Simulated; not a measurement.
# Geometry relaxation, with input and output: Cu

Cu (Fm-3m, 3 atoms in the cell), computed with DFT PBE, scalar-relativistic, plane waves, PAW, no spin polarisation.

The structure was made by a generator, so it may or may not be a known phase. Figures and captions count atoms from 1; the log counts them from 0 in places.

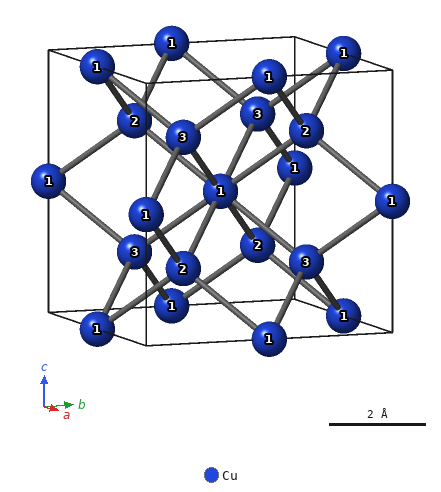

Fig. 1: The input geometry (ball-and-stick view of the cell 4 times as large as that of the calculation, set on its symmetry axes, seen slightly off an axis; atoms are numbered from 1 in the order of the input). An atom can appear more than once, as a periodic image.

Input
```yaml
crystal:
  lattice:
    - [0.0, 2.7812626595, 2.7812626595]
    - [2.7812626595, 0.0, 2.7812626595]
    - [2.7812626595, 2.7812626595, 0.0]
  atoms:
    - { symbol: Cu, position: [0.5, 0.5, 0.5] }
    - { symbol: Cu, position: [0.75, 0.75, 0.75] }
    - { symbol: Cu, position: [0.25, 0.25, 0.25] }
basis:
  ecutwfc: 420
kpoints:
  mp_grid: { grid: [14, 14, 14] }
hamiltonian:
  xc: pbe
scf:
  occupations: { method: gaussian, width: 0.1 }
output:
  forces: true
  stress: true
  eigenvalues: true
relax:
  adjacent_minimum: "off"
  f_tol: 0.01
  max_steps: 80
  cell: { stress_tol: 0.05 }
```

Launched with:
```bash
dft run input.yaml --threads 1 --pin off --max-ram 2560MiB --backend cpu --events-out ev --progress --plain --runs-dir out
```

Log
```
Engine: dft, x86_64-unknown-linux-gnu
Pseudopotentials: kind: paw
Pseudopotential: Cu, paw, valence charge 19, recommended cutoff 420 eV (normal), Cu.paw
Functional definition: PBE
  parameter kappa = 0.804
  parameter beta = 0.06672455060314922
  exchange = pbe_x(kappa = kappa, mu = beta*pi^2/3)
  correlation = pbe_c(beta = beta)
Crystal: 3 atoms, lattice volume = 43.028 Å³
Basis set: ecut = 420 eV, 869 PW (Γ), exchange–correlation on 54×54×54 points (8 copies of the dense FFT grid, shifted against one another)
Bands: 35, of which v1, the nominal top of the filled ones, is band 29 counted from 1 (28 counted from 0)
Symmetry: 48 space group operations
Space group: Fm-3m (ITA 225), of the structure as read, at distance tolerance 3.5e-5 Å
k-points: 104 of 2744
Non-local potential: Cu, projectors of the file, l = 0: 3, l = 1: 2, l = 2: 3, l = 3: 1
PAW form: soft (Blöchl's): semilocal exchange-correlation on the pseudo side does not see the compensation charge
PAW one-centre angular grid: Cu, 590 points (default); XC on 64 Gauss nodes
Initial density: superposition of atomic densities (neutral atoms: chi_scale 0, normalization atom), corrected by the library's trained network
Initial wavefunctions: pseudopotential atomic-orbital guess
Functional: x = pbe(κ = 0.804, μ = 0.2195149727645171), c = pbe(β = 0.06672455060314922)
SCF iter   1: F=—  HF=-19874.374905 eV  |F-HF|=—  |Δ(HF+E_count)|=         —  Δρ=1.24e-3  dr2=1.82e-4  ethr=1.77e-3  ⟨swp⟩=5.6  Hψ=12311  notcnv=0  defer=5
preconditioner: auto → LDOS  [metal: Δε(μ)=0.033 eV  Ē_g=9.848 eV  σ=0.100 eV  W_gap=0.18  n_scr=14 (ndim 8)  ℏωp=32.5 eV  f_vac=0.060  D(μ)=1.15/eV (n_scr^D=8)  β→1.0]
SCF iter   2: F=—  HF=-19874.375536 eV  |F-HF|=—  |Δ(HF+E_count)|=   6.31e-4  Δρ=8.93e-4  dr2=2.00e-4  ethr=3.20e-7  ⟨swp⟩=3.1  Hψ=9228  notcnv=0  defer=5
SCF iter   3: F=—  HF=-19874.375665 eV  |F-HF|=—  |Δ(HF+E_count)|=   1.29e-4  Δρ=1.87e-3  dr2=8.35e-4  ethr=3.20e-7  ⟨swp⟩=2.0  Hψ=6433  notcnv=0  defer=5  recentre
SCF iter   4: F=—  HF=-19874.375479 eV  |F-HF|=—  |Δ(HF+E_count)|=   1.86e-4  Δρ=1.58e-4  dr2=6.76e-6  ethr=3.20e-7  ⟨swp⟩=2.0  Hψ=6428  notcnv=0  defer=5
SCF iter   5: F=—  HF=-19874.375478 eV  |F-HF|=—  |Δ(HF+E_count)|=   1.21e-6  Δρ=1.90e-4  dr2=8.90e-6  ethr=1.19e-8  ⟨swp⟩=2.0  Hψ=5814  notcnv=0  defer=5
SCF iter   6: F=-19874.375476 eV  HF=-19874.375476 eV  |F-HF|=1.29e-8  |Δ(HF+E_count)|=   1.44e-6  Δρ=1.04e-5  dr2=5.43e-8  ethr=1.75e-10  ⟨swp⟩=6.5  Hψ=17146  notcnv=0
SCF 1 converged in 6 iterations: F = -19874.375476 eV  dr2 = 5.43e-8
  greatest PAW one-centre occupation: 1.000 electrons in one spin orbital (limit 2), on the Cu atom at site 2 (counted from 0), in its partial waves of l = 0
relax step   1: F+E_penalty+E_count = -19874.37547618 eV  Δ(F+E_penalty+E_count) = +0.000e0 eV  max|allowed force component| = 1.542e-17 eV/Å  Δτ_max = 0.0000 Å  P = -0.075 GPa  Ω = 43.028 Å³  (6 SCF iters, dr2 threshold 1.00e-7 eV, accepted)
Crystal: 3 atoms, lattice volume = 43.013 Å³
Initial density: handed on by an earlier stage of this run
Initial wavefunctions: those handed on with the density
iter 1 solved again at ethr=7.47e-9 eV; its pass at ethr=3.10e-3 eV (dr2=4.26e-6 eV) is discarded
SCF iter   1: F=—  HF=-19874.375495 eV  |F-HF|=—  |Δ(HF+E_count)|=         —  Δρ=1.20e-4  dr2=4.15e-6  ethr=7.47e-9  ⟨swp⟩=2.3  Hψ=13825  notcnv=0
preconditioner: auto → LDOS  [metal: Δε(μ)=0.033 eV  Ē_g=9.849 eV  σ=0.100 eV  W_gap=0.19  n_scr=14 (ndim 8)  ℏωp=32.5 eV  f_vac=0.060  D(μ)=1.15/eV (n_scr^D=8)  β→1.0]
SCF iter   2: F=—  HF=-19874.375498 eV  |F-HF|=—  |Δ(HF+E_count)|=   2.82e-6  Δρ=3.53e-4  dr2=2.91e-5  ethr=7.28e-9  ⟨swp⟩=2.0  Hψ=6605  notcnv=0
SCF iter   3: F=—  HF=-19874.375491 eV  |F-HF|=—  |Δ(HF+E_count)|=   6.68e-6  Δρ=2.89e-5  dr2=1.93e-7  ethr=7.28e-9  ⟨swp⟩=2.0  Hψ=6605  notcnv=0
SCF iter   4: F=-19874.375491 eV  HF=-19874.375491 eV  |F-HF|=5.71e-10  |Δ(HF+E_count)|=   7.55e-8  Δρ=4.21e-6  dr2=3.98e-9  ethr=2.44e-11  ⟨swp⟩=3.1  Hψ=15182  notcnv=0
SCF 2 converged in 4 iterations: F = -19874.375491 eV  dr2 = 3.98e-9
relax step   2: F+E_penalty+E_count = -19874.37549089 eV  Δ(F+E_penalty+E_count) = -1.472e-5 eV  max|allowed force component| = 1.049e-16 eV/Å  Δτ_max = 0.0000 Å  P = -0.039 GPa  Ω = 43.013 Å³  energy of the carried Pulay correction = +9.280e-6 eV  (4 SCF iters, dr2 threshold 1.39e-8 eV, accepted)
Initial wavefunctions: pseudopotential atomic-orbital guess (no wavefunctions were taken with the density)
iter 1 solved again at ethr=3.23e-9 eV; its pass at ethr=3.10e-3 eV (dr2=1.84e-6 eV) is discarded
SCF iter   1: F=—  HF=-19874.375469 eV  |F-HF|=—  |Δ(HF+E_count)|=         —  Δρ=5.55e-6  dr2=4.60e-9  ethr=3.23e-9  ⟨swp⟩=4.2  Hψ=25179  notcnv=0
SCF iter   2: F=—  HF=-19874.375466 eV  |F-HF|=—  |Δ(HF+E_count)|=   3.19e-6  Δρ=1.25e-5  dr2=3.65e-8  ethr=8.08e-12  ⟨swp⟩=2.1  Hψ=6684  notcnv=0
SCF iter   3: F=—  HF=-19874.375466 eV  |F-HF|=—  |Δ(HF+E_count)|=   9.26e-9  Δρ=1.83e-6  dr2=7.91e-10  ethr=8.08e-12  ⟨swp⟩=2.0  Hψ=6605  notcnv=0
SCF iter   4: F=—  HF=-19874.375466 eV  |F-HF|=—  |Δ(HF+E_count)|=  4.00e-11  Δρ=1.19e-6  dr2=3.66e-10  ethr=1.39e-12  ⟨swp⟩=2.0  Hψ=5103  notcnv=0
SCF iter   5: F=-19874.375466 eV  HF=-19874.375466 eV  |F-HF|=1.09e-11  |Δ(HF+E_count)|=  6.55e-11  Δρ=2.15e-7  dr2=1.29e-11  ethr=1.00e-12  ⟨swp⟩=4.5  Hψ=18263  notcnv=0
SCF 3 converged in 5 iterations: F = -19874.375466 eV  dr2 = 1.29e-11
relax step   3: F+E_penalty+E_count = -19874.37546630 eV  Δ(F+E_penalty+E_count) = +2.460e-5 eV  max|allowed force component| = 8.018e-17 eV/Å  Δτ_max = 0.0000 Å  P = -0.038 GPa  Ω = 43.013 Å³  stress off target by 3.79e-2 GPa  SCF on the basis re-selected at this cell (its energy is not comparable with the rows above)  (5 SCF iters)
```

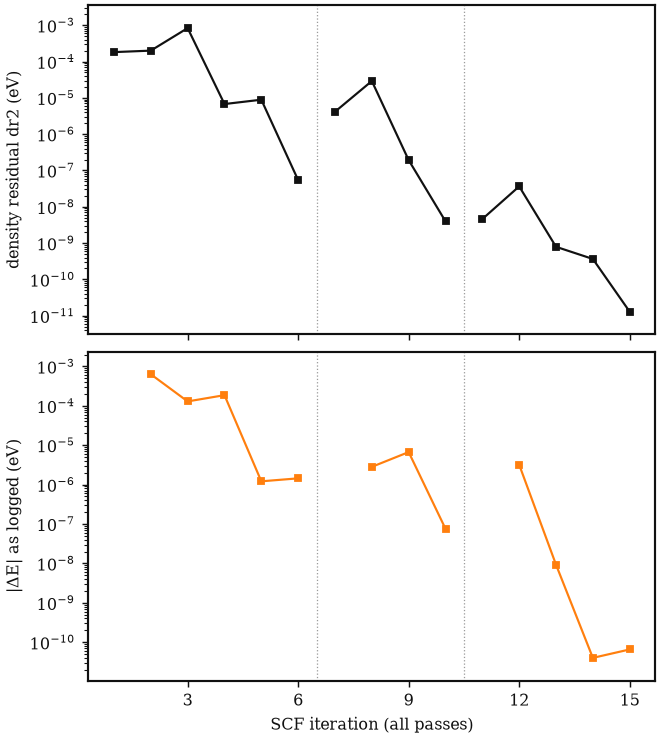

Fig. 2: Convergence of the self-consistent field: density residual dr2 and size of the energy change against the SCF iteration. The dotted lines part the SCF passes of the relaxation: geometry steps, rejected trials and re-solves on a re-selected basis. The passes take 6, 4 and 5 iterations.

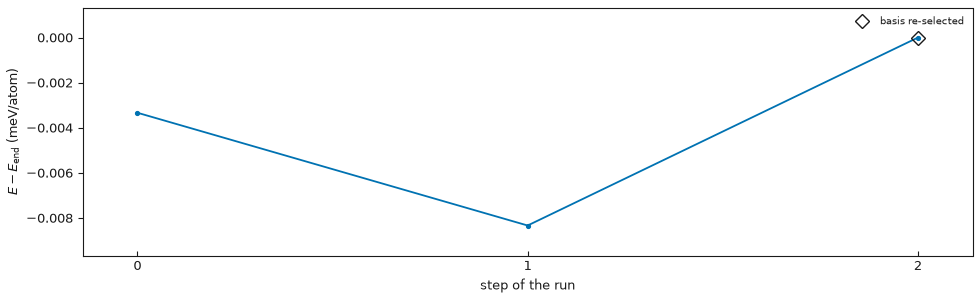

Fig. 3: Progress of the relaxation, step by step (the first geometry is step 0 here and step 1 in the log). Over 1 geometry step the energy falls by next to nothing (0.0 meV per atom). All forces vanish by symmetry, so only the cell relaxes. The pressure goes from −0.07 to −0.04 GPa. No atom moves by more than 0.005 Å. The cell stays as it was. The space group stays Fm-3m (No. 225). A last SCF at the same geometry on a re-selected plane-wave basis shifts the energy by +0.0 meV per atom.

```
basis re-selected at this cell: Δ(F+E_penalty+E_count) = +2.460e-5 eV, ΔP = +0.001 GPa vs the last step (what re-selecting the basis moved, of the pressure what is left beyond the Pulay correction that the steps carried, after the strain that the cell walked since its last selection, with what the two solves' SCF thresholds leave and, on support functions, any second-order correction that the steps lacked; it is no measure of the basis error at this ecutwfc). This SCF's stress stands 3.79e-2 GPa from its target on what of the cell is left free (relax.cell.stress_tol is 5.00e-2 GPa) and its largest allowed force component is 8.02e-17 eV/Å (relax.f_tol is 1.00e-2 eV/Å): within both
SCF converged after 5 iterations
Free energy (F): -19874.375466 eV
Harris-Foulkes:  -19874.375466 eV  (|F-HF|=1.09e-11)
Internal energy: -19874.369716 eV  (E = F + TS)
E sigma→0 (E₀):  -19874.372591 eV
Entropy (-TS):   -0.005751 eV (-1.917 meV/atom)
Fermi energy:    12.970937 eV
--- Per-component energies (eV) ---
  E_band       = -1282.195750
  E_kinetic    = 898.927384
  E_local      = -13836.486618  (includes V_loc(G=0)·N_el)
  E_nonlocal   = 1172.911085
  E_hartree    = 6093.973417
  E_xc         = -266.457802
  E_vxc        = -343.667719  (∫ρ·V_xc dr)
  E_paw        = -4992.020169  (= ΣΔE_a)
  E_vpaw       = -1361.827049  (= ΣTr[D̂ρ^β])
  E_aug_tail   = 0.000759  (compensation charges beyond the density's cutoff)
  E_ewald      = -8945.217770
  E_smearing   = -0.005751  (= −TS)
  E_closure    = -0.000000  (closes the sum)
  Σ components = -19874.375466   (vs F -19874.375466, Δ=0.00e0)
--- Forces (eV/Å), atoms counted from 1 ---
  atom   1  Cu     0.00000000    -0.00000000    -0.00000000
  atom   2  Cu    -0.00000000    -0.00000000    -0.00000000
  atom   3  Cu     0.00000000     0.00000000     0.00000000
  max |Σ_I F_I| component: 5.09e-17 eV/Å
--- Stress (GPa, compression-positive) ---
       -0.037931       0.000000       0.000000
        0.000000      -0.037931       0.000000
        0.000000       0.000000      -0.037931
  P = ⅓ Tr σ = -0.0379 GPa (-0.379 kbar)
--- Band table (eV; the first three rows and the last of 104) ---
  k-point 0: bands = ["-99.5465", "-99.3427", "-99.3399", "-56.9283", "-56.9283", "-56.9283", "-56.7280", "-56.7280", "-56.7280", "-56.7027", "-56.7027", "-56.7027", "4.8639", "9.0113", "9.0113", "9.6204", "9.6204", "9.6204", "9.6636", "9.6636", "9.6636", "11.1769", "11.1769", "11.3192", "11.3192", "11.3192", "11.3883", "11.3883", "20.0495", "20.0495", "20.0495", "21.4302", "21.4302", "21.4302", "22.5607"]
  k-point 1: bands = ["-99.5465", "-99.3427", "-99.3399", "-56.9284", "-56.9284", "-56.9282", "-56.7276", "-56.7276", "-56.7272", "-56.7035", "-56.7028", "-56.7028", "4.9403", "9.0282", "9.0282", "9.5373", "9.5858", "9.5858", "9.7100", "9.7100", "9.7478", "11.1708", "11.1708", "11.2721", "11.2721", "11.2780", "11.4158", "11.4158", "18.9203", "19.8192", "19.8192", "21.6719", "21.6864", "21.6864", "23.0961"]
  k-point 2: bands = ["-99.5464", "-99.3426", "-99.3401", "-56.9289", "-56.9289", "-56.9281", "-56.7266", "-56.7266", "-56.7252", "-56.7058", "-56.7034", "-56.7034", "5.1676", "9.0776", "9.0776", "9.4521", "9.5437", "9.5437", "9.7863", "9.7863", "9.8324", "11.1325", "11.1325", "11.1625", "11.2055", "11.2055", "11.4452", "11.4452", "17.2676", "19.4074", "19.4074", "21.5522", "22.0347", "22.0347", "23.4632"]
  k-point 103: bands = ["-99.5454", "-99.3419", "-99.3416", "-56.9356", "-56.9295", "-56.9261", "-56.7306", "-56.7148", "-56.7123", "-56.7113", "-56.7089", "-56.7085", "8.7221", "8.7398", "8.8185", "9.1487", "9.5549", "9.8752", "10.1807", "10.2048", "10.2497", "10.5054", "10.8286", "10.8771", "11.2644", "11.3624", "11.6772", "12.3586", "12.7807", "13.0440", "13.1300", "21.5002", "22.5353", "23.4818", "24.5609"]
--- Relaxed structure (2 steps of the walk, 2 accepted, 1 SCFs on fresh bases) ---
  F+E_penalty+E_count = -19874.37546630 eV   max|allowed force component| = 8.018e-17 eV/Å   (the final SCF, on the basis selected at the relaxed cell)
  cell:  # Å, volume = 43.0133 Å³
    - [-1.218112376614102e-34, 2.7809345843874365, 2.7809345843874365]
    - [2.7809345843874365, -1.600265279081271e-34, 2.7809345843874365]
    - [2.7809345843874365, 2.7809345843874365, -8.916901057567283e-35]
  atoms:
    - { symbol: Cu, position: [0.5, 0.5, 0.5] }
    - { symbol: Cu, position: [0.7500000000000002, 0.7500000000000002, 0.7500000000000002] }
    - { symbol: Cu, position: [0.25, 0.25, 0.25] }
```

Trajectory as extended XYZ (Å, eV, eV/Å), 3 frames, from step=1 to step=3
```
3
Lattice="0.0000 2.7813 2.7813 2.7813 0.0000 2.7813 2.7813 2.7813 0.0000" Properties=species:S:1:pos:R:3:forces:R:3 step=1 energy=-19874.37548 pressure_GPa=-0.07
Cu    2.7813    2.7813    2.7813    0.0000   0.0000   0.0000
Cu    4.1719    4.1719    4.1719    0.0000   0.0000   0.0000
Cu    1.3906    1.3906    1.3906    0.0000   0.0000   0.0000
3
Lattice="0.0000 2.7809 2.7809 2.7809 0.0000 2.7809 2.7809 2.7809 0.0000" Properties=species:S:1:pos:R:3:forces:R:3 step=2 energy=-19874.37549 pressure_GPa=-0.04
Cu    2.7809    2.7809    2.7809    0.0000   0.0000   0.0000
Cu    4.1714    4.1714    4.1714    0.0000   0.0000   0.0000
Cu    1.3905    1.3905    1.3905    0.0000   0.0000   0.0000
3
Lattice="0.0000 2.7809 2.7809 2.7809 0.0000 2.7809 2.7809 2.7809 0.0000" Properties=species:S:1:pos:R:3:forces:R:3 step=3 energy=-19874.37547 pressure_GPa=-0.04
Cu    2.7809    2.7809    2.7809    0.0000   0.0000   0.0000
Cu    4.1714    4.1714    4.1714    0.0000   0.0000   0.0000
Cu    1.3905    1.3905    1.3905    0.0000   0.0000   0.0000
```

Results in brief

| quantity | value |
| --- | --- |
| outcome | converged |
| space group (tolerance 0.01 Å) | Fm-3m (225) |
| electrons treated | 57 |
| free energy | −19874.3755 eV |
| Fermi energy | 12.971 eV |
| gap on the k-point mesh | none (metallic) |
| pressure | −0.04 GPa |
| final volume | 43.01 Å³ |
| largest force (length of the vector) at the end | under 0.001 eV/Å |
| final cell | a = 3.933 Å, b = 3.933 Å, c = 3.933 Å, α = 60.00°, β = 60.00°, γ = 60.00° |
| hardware | 1 thread of Intel Xeon @ 2.50GHz (Skylake/Cascade Lake), 189 GiB of memory available, shared host |
| wall time | 43 s |
| peak memory | 0.43 GiB |
